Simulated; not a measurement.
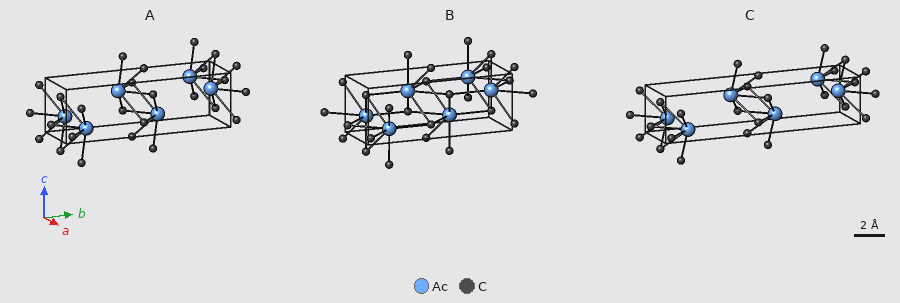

3 geometries from one relaxation of crystalline AcC (built on the CrB type) (coarse preliminary run), in shuffled order. Style: ball-and-stick. Shown: the conventional cell (2 times the calculation's cell), slightly off an axis. Lengths and directions refer to the drawn axes.

All numbers below come from DFT PBEsol, scalar-relativistic, plane waves, PAW. (plane-wave cutoff 600 eV; k-point mesh 6 × 6 × 6; occupations gaussian; smearing width 0.05 eV; no spin polarisation; cell relaxed at fixed volume; force threshold 0.04 eV/Å; at most 40 steps)

**Put them in the order of the run, from the start to the converged end.**

B, A, C. They are steps 0, 4, 14, at +457 meV per atom, +199 meV per atom relative to the last. The largest moves relative to the cell, 0.57 Å, are those of C atoms. By element the largest moves are C 0.57 Å, Ac 0.45 Å. The drawn cell changes at constant volume: a 4.043 → 3.597 Å (−11.0 %), b 10.683 → 14.470 Å (+35.4 %), c 3.983 → 3.305 Å (−17.0 %). Among the contacts that change: Ac–C 3.106 → 5.230 Å, Ac–Ac 3.983 → 3.305 Å, C–C 2.416 → 1.800 Å, Ac–Ac 4.043 → 3.597 Å. Bonds break: Ac–C (3.11 → 5.23 Å). Among the angles between lasting bonds that change: C–Ac–C 146.0° → 124.3°, Ac–C–Ac 146.0° → 124.3°, Ac–C–Ac 84.3° → 73.5°. The space group stays Cmcm (No. 63). The energy falls by 457 meV per atom in 11 accepted moves (14 points after the start). The largest force component goes from 1.4 to 0.013 eV/Å. The pressure goes from −9.40 to 1.01 GPa. The line search rejected the trial step at point 8 of the run. At 2 points the geometry stayed and the basis and grid were re-selected for the new cell (energy shift of 16.0 meV per atom at most each time).

The PBEsol fixed-volume relaxation behind this (4 atoms in its input) took 47 s of wall time on 4 threads of Arm Neoverse V2, with a peak memory of 0.75 GiB. Command: `dft run input.yaml --threads 4 --pin off --max-ram 4096MiB --backend cpu --events-out ev --progress --plain --runs-dir out`. The host was shared, so the time is rough. The program was a development build.
